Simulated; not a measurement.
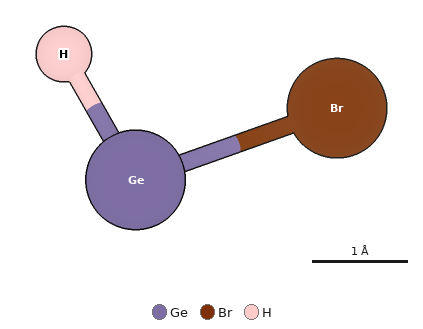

The structure (ball-and-stick view, seen at a tilt). Sticks mark near contacts. Bond lengths as drawn: Br–Ge 2.38 Å and Ge–H 1.59 Å.

**Frequency calculation of GeHBr**

- system: GeHBr, SMILES [GeH][Br]
- method: BCCD/pcseg-1, RHF

The geometry was optimised with BCCD/pcseg-1.

**Input**
```yaml
crystal:
  periodic: [false, false, false]
  atoms:
    - {symbol: Ge, position_ang: [0.348740, -0.871945, 0.086877]}
    - {symbol: Br, position_ang: [0.686225, 1.443787, 0.535759]}
    - {symbol: H, position_ang: [-1.045965, -0.636742, -0.635936]}
basis:
  gaussian:
    orbitals: pcseg-1.json
correlation:
  method: bccd
  frozen_orbitals: {Br: 9, Ge: 9, H: 0}
accuracy: low
phonons: {}
```

Run as:
```bash
dft run molecule.yaml --threads 1 --pin off --max-ram 2610MiB --events-out events.jsonl --progress --plain --runs-dir runs
```

**The program's output**
```
Functional definition: HF
  name "HF"
  exchange = exact_x
  correlation = 0
582 factors; integrals over basis functions are off by at most 4.0e-4 eV
mean field evaluation 1: about -126471.6894 eV, gradient 1.2e1 eV
mean field evaluation 2: about -126471.7517 eV, gradient 1.2e1 eV
mean field evaluation 4: about -126472.4009 eV, gradient 1.1e0 eV
mean field evaluation 8: about -126472.4138 eV, gradient 3.1e-3 eV
mean field evaluation 16: about -126472.3236 eV, gradient 2.5e-1 eV
mean field -126472.41377228 eV, -4647.7754800504 hartree, gradient 1.7e-6 eV, S^2 0.000000; 0 other end points of the search recorded, 0 dependent functions left out; unrestricted orbitals would lower it
18 core orbitals not correlated: weight in the atoms' cores, before any rotation towards them, 1.000 or more for the frozen orbitals, at most 0.000 for the correlated occupied ones
reference -126472.41377228 eV, -4647.7754800504 hartree; 16, 16 occupied and 25, 25 virtual orbitals, 582 factors
second order -5.59290702 eV of doubles, -0.00000000 eV of singles
cycle   1  -6.04792492 eV  change   -4.6e-1 eV  update   7.5e-2
cycle   2  -6.23385237 eV  change   -1.9e-1 eV  update   2.6e-2
cycle   3  -6.28028518 eV  change   -4.6e-2 eV  update   1.6e-2
cycle   4  -6.27364112 eV  change    6.6e-3 eV  update   4.5e-3
cycle   5  -6.27279089 eV  change    8.5e-4 eV  update   1.7e-3
cycle   6  -6.27231716 eV  change    4.7e-4 eV  update   6.6e-4
cycle   7  -6.27213846 eV  change    1.8e-4 eV  update   2.2e-4
cycle   8  -6.27216416 eV  change   -2.6e-5 eV  update   6.9e-5
cycle   9  -6.27215115 eV  change    1.3e-5 eV  update   2.8e-5
cycle  10  -6.27214003 eV  change    1.1e-5 eV  update   8.4e-6
cycle  11  -6.27213973 eV  change    2.9e-7 eV  update   2.8e-6
the calculation of the forces begins
these checks for a lower state are left out or cut short: starts, cluster_reference, orbital_swaps, neighbouring_geometries, increment
582 factors; integrals over basis functions are off by at most 4.0e-4 eV
mean field evaluation 32: about -126472.4132 eV, gradient 2.9e-4 eV
mean field -126472.41323907 eV, -4647.7754604552 hartree, gradient 6.1e-6 eV, S^2 0.000000; 0 other end points of the search recorded, 0 dependent functions left out; unrestricted orbitals would lower it
[... from here on the field's lines of each further geometry are left out, up to the last ...]
18 core orbitals not correlated: weight in the atoms' cores, before any rotation towards them, 1.000 or more for the frozen orbitals, at most 0.000 for the correlated occupied ones
reference -126472.41384869 eV, -4647.7754828584 hartree; 16, 16 occupied and 25, 25 virtual orbitals, 582 factors
second order -5.59284022 eV of doubles, -0.00000000 eV of singles
cycle   1  -6.04785650 eV  change   -4.6e-1 eV  update   7.5e-2
cycle   2  -6.23377718 eV  change   -1.9e-1 eV  update   2.6e-2
cycle   3  -6.28020376 eV  change   -4.6e-2 eV  update   1.6e-2
cycle   4  -6.27356113 eV  change    6.6e-3 eV  update   4.5e-3
cycle   5  -6.27271099 eV  change    8.5e-4 eV  update   1.7e-3
cycle   6  -6.27223720 eV  change    4.7e-4 eV  update   6.6e-4
cycle   7  -6.27205941 eV  change    1.8e-4 eV  update   2.2e-4
cycle   8  -6.27208475 eV  change   -2.5e-5 eV  update   6.9e-5
cycle   9  -6.27207194 eV  change    1.3e-5 eV  update   2.8e-5
cycle  10  -6.27206126 eV  change    1.1e-5 eV  update   8.4e-6
cycle  11  -6.27206107 eV  change    1.9e-7 eV  update   2.7e-6
the calculation of the forces begins
these checks for a lower state are left out or cut short: starts, cluster_reference, orbital_swaps, neighbouring_geometries, increment
582 factors; integrals over basis functions are off by at most 4.0e-4 eV
mean field evaluation 160: about -126472.4114 eV, gradient 7.4e-1 eV
mean field -126472.41368750 eV, -4647.7754769347 hartree, gradient 6.1e-6 eV, S^2 0.000000; 0 other end points of the search recorded, 0 dependent functions left out; unrestricted orbitals would lower it
18 core orbitals not correlated: weight in the atoms' cores, before any rotation towards them, 1.000 or more for the frozen orbitals, at most 0.000 for the correlated occupied ones
reference -126472.41368750 eV, -4647.7754769347 hartree; 16, 16 occupied and 25, 25 virtual orbitals, 582 factors
second order -5.59297479 eV of doubles, -0.00000000 eV of singles
cycle   1  -6.04799428 eV  change   -4.6e-1 eV  update   7.5e-2
cycle   2  -6.23392977 eV  change   -1.9e-1 eV  update   2.6e-2
cycle   3  -6.28036865 eV  change   -4.6e-2 eV  update   1.6e-2
cycle   4  -6.27372290 eV  change    6.6e-3 eV  update   4.5e-3
cycle   5  -6.27287217 eV  change    8.5e-4 eV  update   1.7e-3
cycle   6  -6.27239769 eV  change    4.7e-4 eV  update   6.6e-4
cycle   7  -6.27221911 eV  change    1.8e-4 eV  update   2.2e-4
cycle   8  -6.27224508 eV  change   -2.6e-5 eV  update   6.9e-5
cycle   9  -6.27223198 eV  change    1.3e-5 eV  update   2.8e-5
cycle  10  -6.27222107 eV  change    1.1e-5 eV  update   8.4e-6
cycle  11  -6.27222097 eV  change    1.1e-7 eV  update   2.7e-6
the calculation of the forces begins
Total energy: -126478.68591202 eV, -4648.0059769343 hartree
Atom 0 at     0.348740    -0.871945     0.086877 Å, force    -0.002754    -0.000719    -0.001564 eV/Å
Atom 1 at     0.686225     1.443787     0.535759 Å, force     0.000201     0.001195     0.000246 eV/Å
Atom 2 at    -1.045965    -0.636742    -0.635936 Å, force     0.002553    -0.000477     0.001318 eV/Å
Dipole moment:    -0.089860    -0.402029    -0.094744 e Å
Vibrations: 288.00 723.17 1924.77 cm⁻¹, zero-point energy 0.182005 eV
```

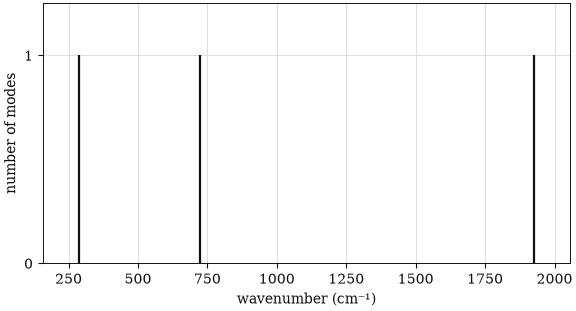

Harmonic vibrational wavenumbers from the force constants; neighbouring modes closer than 7 cm⁻¹ are counted in one stick. 3 modes from 288 to 1925 cm⁻¹, none imaginary.

**Summary**

| quantity | value |
| --- | --- |
| outcome | converged |
| total energy | −4648.005977 hartree |
| SCF energy | −4647.775480 hartree |
| MP2 energy | −4647.981016 hartree |
| correlation energy | −0.230497 hartree |
| basis functions | 59 |
| largest force | 0.003 eV/Å |
| T1 diagnostic | 0.010 |
| SCF solution under orbital rotations | stable within restricted orbitals |
| zero-point energy | 0.006689 hartree |
| wavenumbers, lowest and highest | 288 and 1925 cm⁻¹ |
| hardware | 1 thread of AMD EPYC (Zen 3), 192 GiB of memory available, shared host |
| wall time | 66 s |
| peak memory | 0.18 GiB |

**Remarks**

The input asks for low accuracy.
